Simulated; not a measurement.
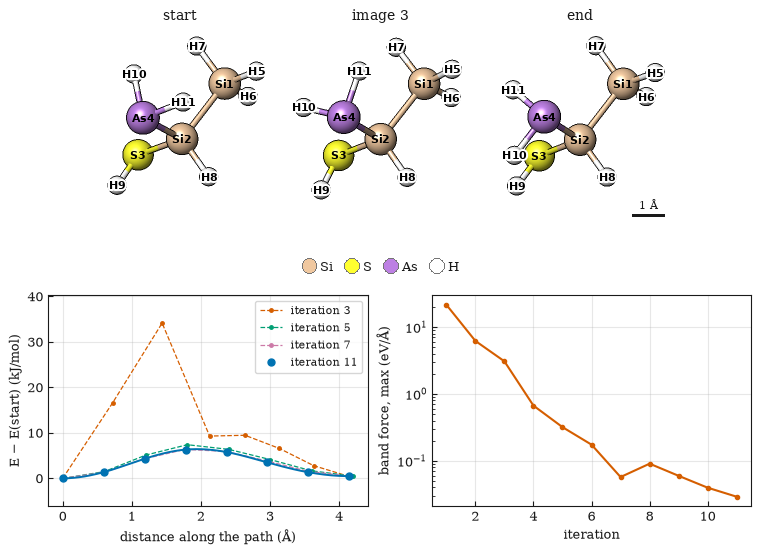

A search for the minimum-energy path of Si2AsH7S by the nudged elastic band. Images are numbered from 0 (start) to 7 (end). The plot follows the band through its iterations. The picture is a ball-and-stick view, seen from a free direction.

All numbers below come from RKS PBE0-D4/def2-SVP. Settings: 6 movable images; no climbing image; force threshold 0.03 eV/Å; iteration limit 60; starting path through a guess of the saddle point.

Q: How did the profile develop, and is the result final?

A: The run is converged, with reservations. The band converged in 11 iterations. The largest component of the band force went from 22 to 0.029 eV/Å. No image climbed, so unless symmetry puts the highest image on the saddle point, the true maximum along this path can be higher. The first iteration put the highest image at 574.3 kJ/mol. Forward barrier 6.3 kJ/mol, backward barrier 5.8 kJ/mol, with image 3 at the top; the reaction energy is +0.5 kJ/mol.

Time and hardware: the PBE0-D4/def2-SVP path search behind this (11 atoms in its input) took 4.8 min of wall time on 2 threads of Arm Neoverse V1, with a peak memory of 0.33 GiB. The host was shared, so the time is rough. The program was a development build.
